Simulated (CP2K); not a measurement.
# CH6OSSi2 (SMILES O[SiH]1[SiH2]CS1) at PM3

Aim: the energy difference between two shapes of CH6OSSi2 at PM3, from 2 runs. 

The results are computed with CP2K 2026.2.

## Step 1: The molecule

CH6OSSi2 has 11 atoms, charge 0, and is taken as a singlet. SMILES: `O[SiH]1[SiH2]CS1`. Geometry: a rough force-field guess. This is one conformer, not always the lowest.

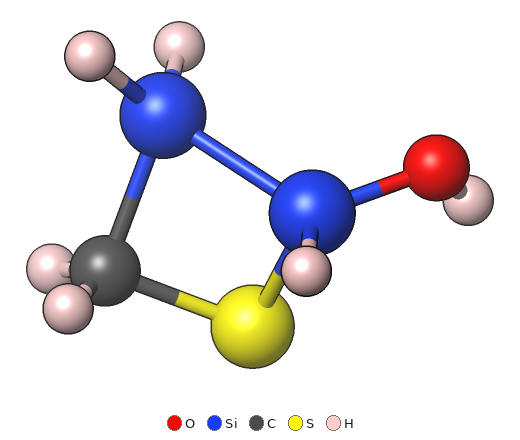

The structure, seen from a chosen angle (oxygen red, silicon blue, carbon dark grey, sulfur yellow, hydrogen pink).

## Step 2: Energy and gradient at PM3

Contents of molecule.xyz:

```xyz
11

O     -1.808800     1.057400     1.465400
Si    -0.316200     0.746500     0.993000
Si     0.037700    -1.244100     0.059900
C      1.060200    -0.154100    -1.212200
S     -0.163700     1.279300    -1.097200
H     -2.425300     1.472200     0.747500
H      0.764600     1.425500     1.797500
H     -1.078100    -1.935600    -0.499000
H      0.980900    -2.159000     0.849900
H      1.005900    -0.614400    -2.182100
H      2.008100     0.069400    -0.902100
```

Contents of qs.inp:

```
&GLOBAL
  PROJECT_NAME qs
  RUN_TYPE ENERGY_FORCE
  PRINT_LEVEL MEDIUM
&END GLOBAL
&FORCE_EVAL
  METHOD QS
  &DFT
    &QS
      METHOD PM3
      EPS_DEFAULT 1.0E-10
      &SE
        &COULOMB
          CUTOFF [angstrom] 50
          RC_RANGE [angstrom] 0
        &END COULOMB
        &EXCHANGE
          CUTOFF [angstrom] 50
          RC_RANGE [angstrom] 0
        &END EXCHANGE
      &END SE
    &END QS
    ! cluster boundary conditions
    &POISSON
      PERIODIC NONE
      POISSON_SOLVER ANALYTIC
    &END POISSON
    ! self-consistent field
    &SCF
      SCF_GUESS ATOMIC
      EPS_SCF 1.0E-06
      MAX_SCF 40
      &OT
        MINIMIZER CG
        PRECONDITIONER FULL_ALL
      &END OT
      &OUTER_SCF
        EPS_SCF 1.0E-06
        MAX_SCF 5
      &END OUTER_SCF
    &END SCF
    &PRINT
      &MOMENTS
        PERIODIC F
        REFERENCE COM
        MAX_MOMENT 1
      &END MOMENTS
      &MO_CUBES
        NLUMO 5
        NHOMO -1
        WRITE_CUBE F
      &END MO_CUBES
      &HIRSHFELD OFF
      &END HIRSHFELD
    &END PRINT
  &END DFT
  ! structure
  &SUBSYS
    &CELL
      ABC 14.4 13.6 14
      PERIODIC NONE
    &END CELL
    &TOPOLOGY
      COORD_FILE_NAME molecule.xyz
      COORD_FILE_FORMAT XYZ
      &CENTER_COORDINATES
      &END CENTER_COORDINATES
    &END TOPOLOGY
  &END SUBSYS
  &PRINT
    &FORCES ON
    &END FORCES
  &END PRINT
&END FORCE_EVAL
```

Started as:

```sh
$ OMP_NUM_THREADS=1 cp2k.psmp -i qs.inp > qs.out 2>&1
```

What it wrote:

```text
CP2K| version string:                                       CP2K version 2026.2
[...]
 GLOBAL| Method name                                                        CP2K
[...]
 GLOBAL| Run type                                                   ENERGY_FORCE
[...]
                             - Atoms:                                         11
[...]
                             - Spherical basis functions:                     26
[...]
 Number of electrons:                                                         30
[...]
     1 OT CG       0.15E+00    0.0     0.32453798       -25.6241531940 -2.56E+01
[...]
     7 OT CG       0.45E+00    0.0     0.00000048       -30.7138306478 -1.42E-10
  *** SCF run converged in     7 steps ***
  Core-core repulsion energy [eV]:                           1816.59959207202496
  Core Hamiltonian energy [eV]:                             -1293.52096059976839
  Two-electron integral energy [eV]:                        -2717.68893387185517
  Electronic energy [eV]:                                   -2652.36542753569574
  Total energy [eV]:                                         -835.76583546367112
  Atomic reference energy [eV]:                               833.87141501212022
  Heat of formation [kcal/mol]:                               -43.68637689798100
[...]
 SE_DIPOLE| Moment [Debye]         -0.63539717       0.84320566      -0.68358940
 SE_DIPOLE| Derivative [a.u.]       0.00000000       0.00000000       0.00000000
 *** WARNING in qs_scf_post_se.F:140 :: Printing of MO cube files not ***
 *** implemented for Semi-Empirical method.                           ***
 ENERGY| Total FORCE_EVAL ( QS ) energy [hartree]            -30.713830647861613
 FORCES| Atomic forces [hartree/bohr]
 FORCES|   Atom     x               y               z               |f|
 FORCES|      1 -1.00773170E-01  4.60784245E-02 -1.67331602E-02   1.12064497E-01
 FORCES|      2  3.60830069E-02  1.82671203E-02  8.13636935E-03   4.12537462E-02
 FORCES|      3  4.64964724E-02 -1.75890936E-02 -1.35081172E-03   4.97305022E-02
 FORCES|      4 -8.77084843E-02 -5.70394857E-03  1.23886309E-03   8.79024916E-02
 FORCES|      5  3.31981684E-02 -1.31970593E-02 -2.84036713E-02   4.56404350E-02
 FORCES|      6  3.75767517E-02 -2.90831075E-02  4.92889034E-02   6.84633874E-02
 FORCES|      7 -2.47476666E-03 -5.41998136E-03  4.12958106E-03   7.24942120E-03
 FORCES|      8 -9.76672241E-03 -7.09222711E-03 -5.05222415E-03   1.30848585E-02
 FORCES|      9 -8.35461114E-03  2.02543585E-03 -8.61475148E-03   1.21702860E-02
 FORCES|     10  6.14926591E-03 -1.03820893E-03 -1.51580903E-02   1.63908222E-02
 FORCES|     11  4.95740887E-02  1.27526458E-02  1.25189922E-02   5.26967306E-02
 FORCES| Sum    -2.35922393E-16 -6.93889390E-18 -3.95516953E-16
 FORCES| Total atomic force                                       4.60587867E-16
[...]
```

Run time: 1.2 s. Hardware: 1 thread of Intel Xeon 6975P-C (Granite Rapids), shared host; peak memory 0.19 GiB.

## Step 3: The distorted shape

Contents of molecule.xyz:

```xyz
11

O     -1.757183     1.092625     1.382346
Si    -0.343371     0.726165     0.923633
Si     0.023432    -1.259340     0.001974
C      1.161931    -0.138553    -1.201487
S     -0.223221     1.310925    -1.090501
H     -2.500408     1.559492     0.836397
H      0.902735     1.411640     1.780335
H     -1.092935    -1.932235    -0.508912
H      0.957671    -2.214048     0.890143
H      1.055415    -0.551564    -2.251412
H      2.023329     0.041380    -0.870737
```

Contents of run.inp:

```
&global
    project_name run
    run_type ENERGY_FORCE
    print_level MEDIUM
&end global
&force_eval
    method QUICKSTEP
    &dft
        ! Quickstep
        &qs
            method PM3
            eps_default 1.0E-10
            &se
                &coulomb
                    cutoff [angstrom] 50
                    rc_range [angstrom] 0
                &end coulomb
                &exchange
                    cutoff [angstrom] 50
                    rc_range [angstrom] 0
                &end exchange
            &end se
        &end qs
        &poisson
            periodic NONE
            poisson_solver ANALYTIC
        &end poisson
        &scf
            scf_guess ATOMIC
            eps_scf 1.0E-06
            max_scf 40
            &ot
                minimizer CG
                preconditioner FULL_ALL
            &end ot
            &outer_scf
                eps_scf 1.0E-06
                max_scf 5
            &end outer_scf
        &end scf
        ! extra output
        &print
            &moments
                periodic F
                reference COM
                max_moment 1
            &end moments
            &mo_cubes
                nlumo 5
                nhomo -1
                write_cube F
            &end mo_cubes
            &hirshfeld OFF
            &end hirshfeld
        &end print
    &end dft
    &subsys
        ! box in angstrom
        &cell
            abc 14.5 13.8 14
            periodic NONE
        &end cell
        &topology
            coord_file_name molecule.xyz
            coord_file_format XYZ
            &center_coordinates
            &end center_coordinates
        &end topology
    &end subsys
    &print
        &forces ON
        &end forces
    &end print
&end force_eval
```

Started as:

```sh
$ OMP_NUM_THREADS=1 cp2k.psmp -i run.inp -o run.out
```

What it wrote (excerpt; [...] marks lines left out):

```text
CP2K| version string:                                       CP2K version 2026.2
[...]
 GLOBAL| Method name                                                        CP2K
[...]
 GLOBAL| Run type                                                   ENERGY_FORCE
[...]
                             - Atoms:                                         11
[...]
                             - Spherical basis functions:                     26
[...]
 Number of electrons:                                                         30
[...]
     1 OT CG       0.15E+00    0.0     0.32439513       -25.6297481209 -2.56E+01
[...]
     6 OT CG       0.38E+00    0.0     0.00000100       -30.6570883484 -6.80E-10
  *** SCF run converged in     6 steps ***
  Core-core repulsion energy [eV]:                           1813.75304643254822
  Core Hamiltonian energy [eV]:                             -1295.24993387474956
  Two-electron integral energy [eV]:                        -2705.44982305901476
  Electronic energy [eV]:                                   -2647.97484540425694
  Total energy [eV]:                                         -834.22179897170884
  Atomic reference energy [eV]:                               833.87141501212022
  Heat of formation [kcal/mol]:                                -8.08004669980392
[...]
 SE_DIPOLE| Moment [Debye]         -0.36555699       0.83553506      -0.78362595
 SE_DIPOLE| Derivative [a.u.]       0.00000000       0.00000000       0.00000000
 *** WARNING in qs_scf_post_se.F:140 :: Printing of MO cube files not ***
 *** implemented for Semi-Empirical method.                           ***
 ENERGY| Total FORCE_EVAL ( QS ) energy [hartree]            -30.657088348451261
[...]
```

Run time: 1.2 s. Hardware: 1 thread of Intel Xeon 6975P-C (Granite Rapids), shared host; peak memory 0.19 GiB.

## Step 4: Results

At PM3:

| quantity | value |
| --- | --- |
| first shape: total energy | -30.71383 Eh |
| first shape: dipole moment | 1.26 D |
| first shape: heat of formation at this unrelaxed shape | -43.7 kcal/mol |
| first shape: largest force on an atom | 5.763 eV/Å |
| distorted shape: total energy | -30.65709 Eh |
| distorted shape: dipole moment | 1.20 D |
| distorted shape: heat of formation at this unrelaxed shape | -8.1 kcal/mol |
| distorted shape: largest force on an atom | 10.615 eV/Å |
| energy change with the atoms displaced | 1.544 eV |

**Reading.** With the atoms displaced the energy rises by 1.54 eV (149 kJ/mol). The first shape isn't relaxed at this level, so the change isn't measured from a minimum. The largest force (first shape) is 5.76 eV/Å: the shape isn't a stationary point for this species at this level. Mulliken charges (distorted shape) run from -0.53 on O1 to +0.64 on Si2.
